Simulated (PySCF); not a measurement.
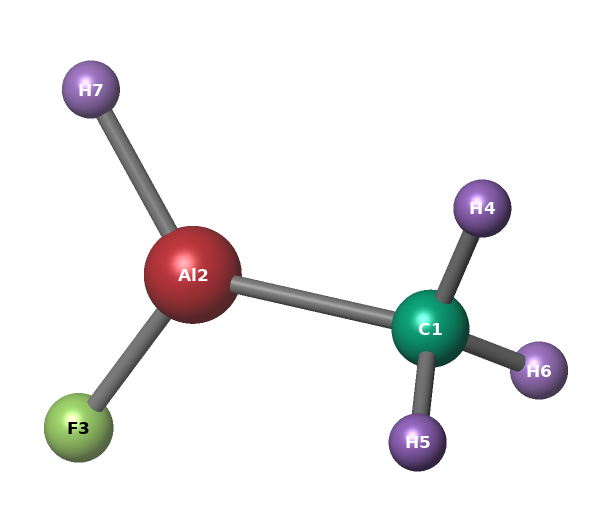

The geometry was computed by an optimisation with GFN2-xTB. No frequency run is at hand to confirm it as a minimum. Properties computed with B3LYP/pcJ-1 indirect spin-spin coupling, non-relativistic, gas phase (PySCF 2.14.0). Isotopes: 27Al, 13C, 19F, 1H.

Give the spin–spin coupling constants of these pairs, with the number of bonds between them: C1/Al2, Al2/H7, C1/F3, C1/H7, Al2/H4, Al2/H5, Al2/H6, H4/H6, F3/H5, H4/H7.

| pair | bonds apart | J (Hz) |
| --- | --- | --- |
| C1, Al2 | 1 | 109.9 |
| Al2, H7 | 1 | 360.3 |
| C1, F3 | 2 | 5.2 |
| C1, H7 | 2 | 37.1 |
| Al2, H4 | 2 | −1.4 |
| Al2, H5 | 2 | −8.7 |
| Al2, H6 | 2 | −8.7 |
| H4, H6 | 2 | −14.9 |
| F3, H5 | 3 | −1.9 |
| H4, H7 | 3 | −2.2 |

Density functionals are unreliable for couplings to fluorine, so those rows may be far off.

The geometry is semi-empirical. Around Al such bond lengths and angles can be off by a tenth of an ångström or more and by several degrees, and values that hang on the shape move with them.

Timing: the B3LYP/pcJ-1 indirect spin-spin coupling run behind this (7 atoms in its input) took 6.9 s on one thread of Arm Neoverse V1, with a peak memory of 0.46 GiB. The host was shared with other jobs, which can slow a run.
